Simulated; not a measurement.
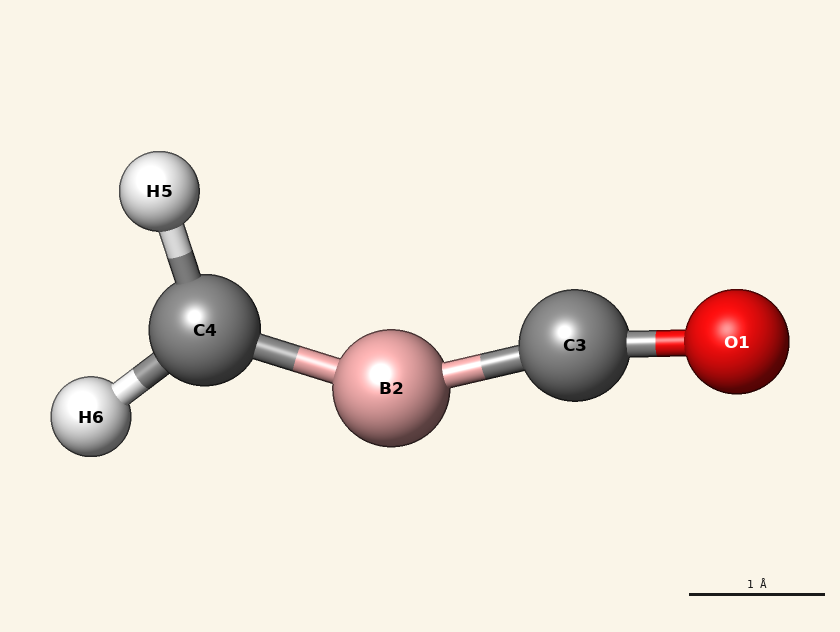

The atoms are numbered. Charge −1, singlet. The computed structure is the end point of a PBE-D4/def2-SVPD optimisation. No frequency run is at hand to confirm it as a minimum.

**How are the neighbours of atom 4 arranged?**

C4 has 3 neighbours (B2 at 1.45, H5 at 1.11, H6 at 1.11 Å); the arrangement is trigonal planar.

**How are the neighbours of atom 2 arranged?**

B2 has 2 neighbours (C3 at 1.43, C4 at 1.45 Å); the arrangement is bent.

The calculation behind this (6 atoms in its input) took 31 s of wall time on 2 threads of Arm Neoverse V2. The host was shared, and the program was a development build.
